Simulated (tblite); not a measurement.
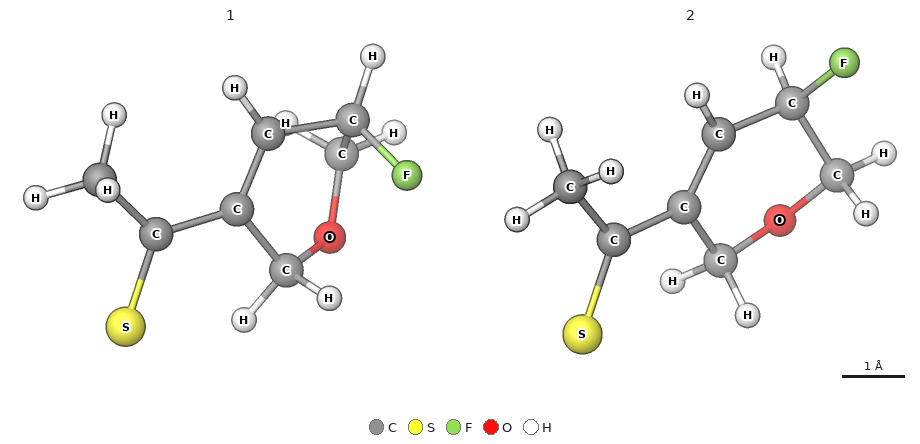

Two geometries of C₇H₉FOS, drawn at one scale. One is the start of a relaxation, the other its converged end. A ball-and-stick model, seen at a tilt.

All numbers below come from GFN2-xTB geometry optimisation, gas phase in tblite 0.8.0. 

Which geometry has the lower energy?

Answer. Structure 2 is the relaxed one. The largest moves after the best rigid fit, 2.31 Å, are those of H atoms. Largest moves by element: H 2.31 Å, F 1.87 Å, C 0.82 Å, O 0.42 Å, S 0.17 Å. Among the contacts that change: C–O 1.369 → 1.408 Å, C–H 1.129 → 1.091 Å, C–S 1.612 → 1.638 Å, C–C 1.486 → 1.510 Å. Among the angles between lasting bonds that change: C–C–H 123.9° → 115.6°, C–C–C 101.8° → 109.8°, F–C–H 113.9° → 106.0°. Groups turn about C–C by about 125°, C–O by about 105°, C–C by about 75°. Over 168 geometry steps the energy falls by 18.7 kcal/mol.

Cost: the GFN2-xTB geometry optimisation behind this (19 atoms in its input) took 2.4 s on one thread of Arm Neoverse N1, with a peak memory of 0.18 GiB. The host was shared with other jobs, which can slow a run.
